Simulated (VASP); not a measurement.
## Run report: K$_{2}$OsCl$_{4}$O, molecular dynamics (part 1 of 4)

K$_{2}$OsCl$_{4}$O (defect cell, 8 atoms in the cell), computed with Kohn-Sham DFT of a periodic cell, PBE, VASP PAW PBE potentials, recommended, no spin polarisation (VASP 6.6.1).

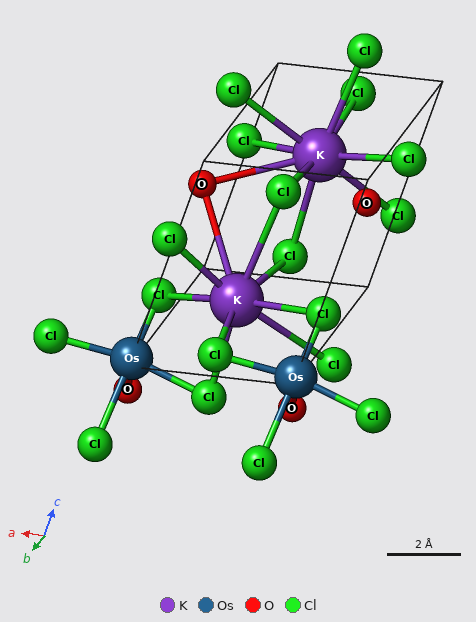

Fig. 1: The starting structure (ball-and-stick view of the reduced cell, seen at an oblique angle; bonded neighbours outside the cell are drawn too).

## INCAR
```
SYSTEM = K2OsCl4O
PREC = Accurate
ENCUT = 520
EDIFF = 1E-5
ISMEAR = -1
SIGMA = 0.05
LREAL = .FALSE.
LASPH = .TRUE.
NELM = 60
ALGO = Fast
ISIF = 2
LWAVE = .FALSE.
LCHARG = .FALSE.
GGA = PE
IBRION = 0
NSW = 20
POTIM = 3.0
TEBEG = 300.0
TEEND = 300.0
ISYM = 0
NELMIN = 4
RANDOM_SEED = 469949 0 0
MDALGO = 1
ANDERSEN_PROB = 0.0
```

## KPOINTS
```
Automatic mesh
0
G
  3 3 3
  0 0 0
```

## POSCAR
```
K2OsCl4O
1.0
   -3.4101610000      3.4692450000      4.4648480000
    3.4818250000     -3.3563480000      4.4319100000
    3.4808770000      3.4270630000     -4.3746670000
K Os O Cl
2 1 1 4
Direct
    0.7321750000      0.1997410000      0.4430980000
    0.2633340000      0.7081470000      0.5033420000
    0.9702230000      0.0203960000      0.9926840000
    0.1935630000      0.1730750000      0.0020760000
    0.2121350000      0.2242230000      0.4799160000
    0.2727610000      0.7819120000      0.0159930000
    0.7789960000      0.7607410000      0.5338030000
    0.7623690000      0.2239050000      0.9729500000
```

Hardware: 1 thread of AMD EPYC (Zen 5), 450 GiB of memory available, shared host.

Launched with:
```bash
cat potpaw_PBE.64/K_sv/POTCAR potpaw_PBE.64/Os/POTCAR potpaw_PBE.64/O/POTCAR potpaw_PBE.64/Cl/POTCAR > POTCAR
mpirun -np 1 vasp_std > vasp.out
```

## OSZICAR
```
N       E                     dE             d eps       ncg     rms          rms(c)
DAV:   1     0.494985157392E+03    0.49499E+03   -0.27697E+04  1008   0.147E+03
DAV:   2     0.103034172303E+02   -0.48468E+03   -0.47464E+03  1364   0.385E+02
DAV:   3    -0.346141310633E+02   -0.44918E+02   -0.44583E+02  1376   0.108E+02
DAV:   4    -0.358400596268E+02   -0.12259E+01   -0.12139E+01  1296   0.193E+01
DAV:   5    -0.359235017595E+02   -0.83442E-01   -0.83361E-01  1720   0.325E+00    0.443E+01
RMM:   6    -0.327092337719E+02    0.32143E+01   -0.16743E+01  1015   0.156E+01    0.198E+01
RMM:   7    -0.323169840005E+02    0.39225E+00   -0.44931E+00  1008   0.117E+01    0.181E+01
RMM:   8    -0.317513225817E+02    0.56566E+00   -0.10660E+00  1042   0.464E+00    0.358E+00
RMM:   9    -0.316915045390E+02    0.59818E-01   -0.37287E-01  1186   0.248E+00    0.217E+00
RMM:  10    -0.316750097260E+02    0.16495E-01   -0.87538E-02  1235   0.132E+00    0.918E-01
RMM:  11    -0.316744164892E+02    0.59324E-03   -0.21325E-02  1380   0.704E-01    0.467E-01
RMM:  12    -0.316743437898E+02    0.72699E-04   -0.65974E-03  1663   0.336E-01    0.204E-01
RMM:  13    -0.316747761905E+02   -0.43240E-03   -0.23414E-03  1668   0.196E-01    0.831E-02
RMM:  14    -0.316749951456E+02   -0.21896E-03   -0.13286E-03  1714   0.126E-01    0.376E-02
RMM:  15    -0.316750844325E+02   -0.89287E-04   -0.71841E-04  1546   0.850E-02    0.187E-02
RMM:  16    -0.316751373733E+02   -0.52941E-04   -0.33835E-04  1551   0.674E-02    0.126E-02
RMM:  17    -0.316751622745E+02   -0.24901E-04   -0.21583E-04  1252   0.475E-02    0.663E-03
RMM:  18    -0.316751727118E+02   -0.10437E-04   -0.11268E-04  1072   0.350E-02    0.250E-03
RMM:  19    -0.316751772604E+02   -0.45486E-05   -0.49339E-05   946   0.265E-02
      1 T=   539. E= -.31187403E+02 F= -.31675177E+02 E0= -.31617246E+02  EK= 0.48777E+00 SP= 0.00E+00 SK= 0.00E+00
       N       E                     dE             d eps       ncg     rms          rms(c)
DAV:   1    -0.322388269331E+02   -0.56365E+00   -0.23427E+01  1072   0.241E+01    0.182E+00
RMM:   2    -0.322975759566E+02   -0.58749E-01   -0.73111E-01  1008   0.479E+00    0.500E+00
RMM:   3    -0.323098688766E+02   -0.12293E-01   -0.11095E-01  1190   0.178E+00    0.359E+00
RMM:   4    -0.323095025797E+02    0.36630E-03   -0.22235E-02  1131   0.867E-01    0.467E+00
RMM:   5    -0.323077625376E+02    0.17400E-02   -0.55749E-03  1205   0.423E-01    0.469E+00
RMM:   6    -0.323243734642E+02   -0.16611E-01   -0.56917E-02  1366   0.822E-01    0.647E+00
RMM:   7    -0.323263783624E+02   -0.20049E-02   -0.23535E-03  1230   0.256E-01    0.697E+00
RMM:   8    -0.323315144692E+02   -0.51361E-02   -0.20524E-03  1175   0.184E-01    0.835E+00
RMM:   9    -0.323532773564E+02   -0.21763E-01   -0.13735E-02  1470   0.418E-01    0.111E+01
RMM:  10    -0.323547764714E+02   -0.14991E-02   -0.65915E-04  1344   0.116E-01    0.112E+01
RMM:  11    -0.323468960902E+02    0.78804E-02   -0.91613E-04  1200   0.118E-01    0.101E+01
RMM:  12    -0.323242893370E+02    0.22607E-01   -0.17438E-02  1669   0.461E-01    0.708E+00
RMM:  13    -0.323083950635E+02    0.15894E-01   -0.24804E-02  1698   0.556E-01    0.275E+00
RMM:  14    -0.323057431907E+02    0.26519E-02   -0.44251E-03  1531   0.236E-01    0.112E+00
RMM:  15    -0.323051238622E+02    0.61933E-03   -0.12799E-03  1417   0.132E-01    0.290E-01
RMM:  16    -0.323050396592E+02    0.84203E-04   -0.17576E-04  1187   0.507E-02    0.101E-01
RMM:  17    -0.323049874536E+02    0.52206E-04   -0.14165E-04  1060   0.455E-02    0.138E-01
RMM:  18    -0.323049872444E+02    0.20920E-06   -0.23872E-05   663   0.237E-02
      2 T=  1205. E= -.31214891E+02 F= -.32304987E+02 E0= -.32246521E+02  EK= 0.10901E+01 SP= 0.00E+00 SK= 0.00E+00
       N       E                     dE             d eps       ncg     rms          rms(c)
DAV:   1    -0.327514063862E+02   -0.44642E+00   -0.33223E+00  1300   0.124E+01    0.127E+00
RMM:   2    -0.327874737140E+02   -0.36067E-01   -0.39940E-01  1008   0.285E+00    0.621E-01
RMM:   3    -0.327905640190E+02   -0.30903E-02   -0.38826E-02  1089   0.107E+00    0.226E-01
RMM:   4    -0.327911548279E+02   -0.59081E-03   -0.89308E-03  1429   0.412E-01    0.225E-01
RMM:   5    -0.327910353269E+02    0.11950E-03   -0.11499E-03  1452   0.149E-01    0.164E-01
RMM:   6    -0.327909174881E+02    0.11784E-03   -0.66375E-04  1351   0.962E-02    0.841E-02
RMM:   7    -0.327909555201E+02   -0.38032E-04   -0.44740E-04  1271   0.805E-02    0.497E-02
RMM:   8    -0.327909477539E+02    0.77662E-05   -0.68042E-05  1073   0.372E-02
      3 T=  1738. E= -.31218606E+02 F= -.32790948E+02 E0= -.32731901E+02  EK= 0.15723E+01 SP= 0.00E+00 SK= 0.00E+00
       N       E                     dE             d eps       ncg     rms          rms(c)
DAV:   1    -0.329858089373E+02   -0.19485E+00   -0.10407E+00  1308   0.101E+01    0.131E+00
RMM:   2    -0.330162242436E+02   -0.30415E-01   -0.31776E-01  1008   0.253E+00    0.516E-01
RMM:   3    -0.330169690754E+02   -0.74483E-03   -0.19930E-02  1081   0.730E-01    0.408E-01
RMM:   4    -0.330171525273E+02   -0.18345E-03   -0.70057E-03  1474   0.322E-01    0.282E-01
RMM:   5    -0.330170777407E+02    0.74787E-04   -0.14151E-03  1349   0.167E-01    0.111E-01
RMM:   6    -0.330170859044E+02   -0.81638E-05   -0.46800E-04  1495   0.881E-02    0.265E-02
RMM:   7    -0.330170878904E+02   -0.19860E-05   -0.16237E-04  1395   0.465E-02    0.145E-02
RMM:   8    -0.330170940111E+02   -0.61207E-05   -0.94866E-05  1111   0.329E-02
      4 T=  1997. E= -.31210506E+02 F= -.33017094E+02 E0= -.32956729E+02  EK= 0.18066E+01 SP= 0.00E+00 SK= 0.00E+00
       N       E                     dE             d eps       ncg     rms          rms(c)
DAV:   1    -0.330306065921E+02   -0.13519E-01   -0.14527E+00  1296   0.107E+01    0.125E+00
RMM:   2    -0.330618750281E+02   -0.31268E-01   -0.32105E-01  1008   0.255E+00    0.385E-01
RMM:   3    -0.330625792219E+02   -0.70419E-03   -0.20459E-02  1148   0.738E-01    0.356E-01
RMM:   4    -0.330628709309E+02   -0.29171E-03   -0.56944E-03  1522   0.305E-01    0.392E-01
RMM:   5    -0.330628189632E+02    0.51968E-04   -0.87185E-04  1530   0.126E-01    0.238E-01
RMM:   6    -0.330628742165E+02   -0.55253E-04   -0.51228E-04  1508   0.907E-02    0.630E-02
RMM:   7    -0.330629030740E+02   -0.28857E-04   -0.16994E-04  1347   0.515E-02    0.304E-02
RMM:   8    -0.330629019156E+02    0.11584E-05   -0.81806E-05  1064   0.318E-02
      5 T=  2057. E= -.31201914E+02 F= -.33062902E+02 E0= -.33001061E+02  EK= 0.18610E+01 SP= 0.00E+00 SK= 0.00E+00
       N       E                     dE             d eps       ncg     rms          rms(c)
DAV:   1    -0.330126634600E+02    0.50240E-01   -0.12464E+00  1276   0.100E+01    0.134E+00
RMM:   2    -0.330348087669E+02   -0.22145E-01   -0.23152E-01  1000   0.229E+00    0.467E-01
RMM:   3    -0.330356544079E+02   -0.84564E-03   -0.17159E-02  1168   0.691E-01    0.370E-01
RMM:   4    -0.330359952187E+02   -0.34081E-03   -0.40029E-03  1436   0.283E-01    0.220E-01
RMM:   5    -0.330360841716E+02   -0.88953E-04   -0.80530E-04  1474   0.120E-01    0.115E-01
RMM:   6    -0.330360874685E+02   -0.32969E-05   -0.30555E-04  1349   0.704E-02    0.592E-02
RMM:   7    -0.330360940447E+02   -0.65762E-05   -0.13025E-04  1008   0.393E-02    0.218E-02
RMM:   8    -0.330360984025E+02   -0.43578E-05   -0.58029E-05   833   0.265E-02
      6 T=  2034. E= -.31195711E+02 F= -.33036098E+02 E0= -.32973787E+02  EK= 0.18404E+01 SP= 0.00E+00 SK= 0.00E+00
       N       E                     dE             d eps       ncg     rms          rms(c)
DAV:   1    -0.330018764228E+02    0.34218E-01   -0.73367E-01  1216   0.841E+00    0.125E+00
RMM:   2    -0.330158507791E+02   -0.13974E-01   -0.14448E-01   998   0.192E+00    0.397E-01
RMM:   3    -0.330168192734E+02   -0.96849E-03   -0.12827E-02  1176   0.603E-01    0.355E-01
RMM:   4    -0.330171299368E+02   -0.31066E-03   -0.32432E-03  1410   0.260E-01    0.374E-01
RMM:   5    -0.330170372019E+02    0.92735E-04   -0.75702E-04  1404   0.116E-01    0.166E-01
RMM:   6    -0.330170813617E+02   -0.44160E-04   -0.34502E-04  1392   0.725E-02    0.309E-02
RMM:   7    -0.330170819254E+02   -0.56368E-06   -0.11889E-04  1217   0.382E-02    0.161E-02
RMM:   8    -0.330170853273E+02   -0.34019E-05   -0.56931E-05   798   0.255E-02
      7 T=  2017. E= -.31191908E+02 F= -.33017085E+02 E0= -.32955427E+02  EK= 0.18252E+01 SP= 0.00E+00 SK= 0.00E+00
       N       E                     dE             d eps       ncg     rms          rms(c)
DAV:   1    -0.330415855587E+02   -0.24504E-01   -0.32118E-01  1300   0.689E+00    0.112E+00
RMM:   2    -0.330515956516E+02   -0.10010E-01   -0.10353E-01   999   0.171E+00    0.263E-01
RMM:   3    -0.330524624759E+02   -0.86682E-03   -0.99604E-03  1103   0.545E-01    0.290E-01
RMM:   4    -0.330525885811E+02   -0.12611E-03   -0.26154E-03  1373   0.240E-01    0.330E-01
RMM:   5    -0.330525838168E+02    0.47643E-05   -0.46588E-04  1393   0.927E-02    0.266E-01
RMM:   6    -0.330525862634E+02   -0.24466E-05   -0.29427E-04  1326   0.629E-02    0.123E-01
RMM:   7    -0.330526092483E+02   -0.22985E-04   -0.18446E-04  1228   0.525E-02    0.339E-02
RMM:   8    -0.330525978524E+02    0.11396E-04   -0.54721E-05   953   0.286E-02    0.320E-02
RMM:   9    -0.330525957292E+02    0.21233E-05   -0.52749E-05   883   0.227E-02
      8 T=  2058. E= -.31190441E+02 F= -.33052596E+02 E0= -.32992391E+02  EK= 0.18622E+01 SP= 0.00E+00 SK= 0.00E+00
       N       E                     dE             d eps       ncg     rms          rms(c)
DAV:   1    -0.331440076412E+02   -0.91410E-01   -0.16762E-01  1332   0.655E+00    0.975E-01
RMM:   2    -0.331527193856E+02   -0.87117E-02   -0.90718E-02   997   0.165E+00    0.247E-01
RMM:   3    -0.331534062599E+02   -0.68687E-03   -0.84878E-03  1066   0.515E-01    0.247E-01
RMM:   4    -0.331535089071E+02   -0.10265E-03   -0.23179E-03  1300   0.227E-01    0.274E-01
RMM:   5    -0.331534881710E+02    0.20736E-04   -0.40134E-04  1345   0.880E-02    0.198E-01
RMM:   6    -0.331534885250E+02   -0.35390E-06   -0.20914E-04  1224   0.520E-02    0.103E-01
RMM:   7    -0.331535020126E+02   -0.13488E-04   -0.10369E-04  1082   0.370E-02    0.235E-02
RMM:   8    -0.331534942419E+02    0.77707E-05   -0.47116E-05   888   0.235E-02
      9 T=  2168. E= -.31192160E+02 F= -.33153494E+02 E0= -.33094316E+02  EK= 0.19613E+01 SP= 0.00E+00 SK= 0.00E+00
       N       E                     dE             d eps       ncg     rms          rms(c)
DAV:   1    -0.332714967544E+02   -0.11799E+00   -0.27120E-01  1244   0.742E+00    0.837E-01
RMM:   2    -0.332824248870E+02   -0.10928E-01   -0.11403E-01  1001   0.183E+00    0.376E-01
RMM:   3    -0.332830657300E+02   -0.64084E-03   -0.93621E-03  1094   0.560E-01    0.241E-01
RMM:   4    -0.332833087169E+02   -0.24299E-03   -0.25910E-03  1334   0.235E-01    0.264E-01
RMM:   5    -0.332832400958E+02    0.68621E-04   -0.50479E-04  1341   0.994E-02    0.168E-01
RMM:   6    -0.332832554920E+02   -0.15396E-04   -0.29972E-04  1261   0.646E-02    0.586E-02
RMM:   7    -0.332832564276E+02   -0.93564E-06   -0.83013E-05  1051   0.347E-02
     10 T=  2305. E= -.31197881E+02 F= -.33283256E+02 E0= -.33224176E+02  EK= 0.20854E+01 SP= 0.00E+00 SK= 0.00E+00
       N       E                     dE             d eps       ncg     rms          rms(c)
DAV:   1    -0.333351319622E+02   -0.51876E-01   -0.48681E-01  1132   0.849E+00    0.652E-01
RMM:   2    -0.333493612588E+02   -0.14229E-01   -0.15016E-01  1008   0.206E+00    0.627E-01
RMM:   3    -0.333502288064E+02   -0.86755E-03   -0.12100E-02  1129   0.641E-01    0.339E-01
RMM:   4    -0.333504030933E+02   -0.17429E-03   -0.26585E-03  1381   0.255E-01    0.371E-01
RMM:   5    -0.333503927491E+02    0.10344E-04   -0.61249E-04  1416   0.103E-01    0.269E-01
RMM:   6    -0.333504111853E+02   -0.18436E-04   -0.36033E-04  1327   0.782E-02    0.145E-01
RMM:   7    -0.333504133066E+02   -0.21213E-05   -0.10737E-04  1123   0.405E-02    0.104E-01
RMM:   8    -0.333504094708E+02    0.38358E-05   -0.75580E-05  1056   0.296E-02
     11 T=  2370. E= -.31205678E+02 F= -.33350409E+02 E0= -.33291841E+02  EK= 0.21447E+01 SP= 0.00E+00 SK= 0.00E+00
       N       E                     dE             d eps       ncg     rms          rms(c)
DAV:   1    -0.332305304856E+02    0.11988E+00   -0.87699E-01  1080   0.956E+00    0.897E-01
RMM:   2    -0.332495307215E+02   -0.19000E-01   -0.20880E-01  1008   0.241E+00    0.797E-01
RMM:   3    -0.332508529852E+02   -0.13223E-02   -0.18409E-02  1097   0.805E-01    0.337E-01
RMM:   4    -0.332511339737E+02   -0.28099E-03   -0.41667E-03  1386   0.325E-01    0.427E-01
RMM:   5    -0.332510554856E+02    0.78488E-04   -0.10005E-03  1446   0.144E-01    0.223E-01
RMM:   6    -0.332510843550E+02   -0.28869E-04   -0.41877E-04  1416   0.895E-02    0.115E-01
RMM:   7    -0.332510765700E+02    0.77850E-05   -0.13108E-04  1310   0.476E-02    0.778E-02
RMM:   8    -0.332510818946E+02   -0.53245E-05   -0.60899E-05   842   0.288E-02
     12 T=  2261. E= -.31205218E+02 F= -.33251082E+02 E0= -.33194560E+02  EK= 0.20459E+01 SP= 0.00E+00 SK= 0.00E+00
       N       E                     dE             d eps       ncg     rms          rms(c)
DAV:   1    -0.330011433087E+02    0.24993E+00   -0.22390E+00  1024   0.110E+01    0.146E+00
RMM:   2    -0.330202706545E+02   -0.19127E-01   -0.23883E-01  1008   0.257E+00    0.716E-01
RMM:   3    -0.330212366610E+02   -0.96601E-03   -0.27555E-02  1122   0.970E-01    0.353E-01
RMM:   4    -0.330214910711E+02   -0.25441E-03   -0.63450E-03  1520   0.398E-01    0.316E-01
RMM:   5    -0.330213911698E+02    0.99901E-04   -0.13318E-03  1563   0.169E-01    0.193E-01
RMM:   6    -0.330213933672E+02   -0.21974E-05   -0.90266E-04  1438   0.126E-01    0.493E-02
RMM:   7    -0.330213959420E+02   -0.25748E-05   -0.18600E-04  1530   0.650E-02    0.423E-02
RMM:   8    -0.330213872817E+02    0.86603E-05   -0.13190E-04  1416   0.436E-02    0.140E-02
RMM:   9    -0.330213917894E+02   -0.45077E-05   -0.42914E-05   791   0.256E-02
     13 T=  2027. E= -.31187456E+02 F= -.33021392E+02 E0= -.32968933E+02  EK= 0.18339E+01 SP= 0.00E+00 SK= 0.00E+00
       N       E                     dE             d eps       ncg     rms          rms(c)
DAV:   1    -0.328989325142E+02    0.12245E+00   -0.41256E+00  1024   0.141E+01    0.169E+00
RMM:   2    -0.329168983239E+02   -0.17966E-01   -0.28304E-01  1008   0.261E+00    0.107E+00
RMM:   3    -0.329182409356E+02   -0.13426E-02   -0.35223E-02  1207   0.990E-01    0.467E-01
RMM:   4    -0.329184217834E+02   -0.18085E-03   -0.78056E-03  1487   0.423E-01    0.522E-01
RMM:   5    -0.329184732792E+02   -0.51496E-04   -0.22952E-03  1449   0.211E-01    0.119E-01
RMM:   6    -0.329184311431E+02    0.42136E-04   -0.75689E-04  1573   0.116E-01    0.456E-02
RMM:   7    -0.329184280022E+02    0.31409E-05   -0.26316E-04  1509   0.636E-02    0.274E-02
RMM:   8    -0.329184365646E+02   -0.85624E-05   -0.13226E-04  1308   0.410E-02    0.159E-02
RMM:   9    -0.329184418931E+02   -0.53285E-05   -0.62314E-05   868   0.273E-02
     14 T=  1923. E= -.31178271E+02 F= -.32918442E+02 E0= -.32870270E+02  EK= 0.17402E+01 SP= 0.00E+00 SK= 0.00E+00
       N       E                     dE             d eps       ncg     rms          rms(c)
```

The PBE dynamics run behind this (8 atoms in its input) took 22 min (wall time) on one MPI rank of AMD EPYC 9R45 (Zen 5). The machine was shared, so the time is rough.
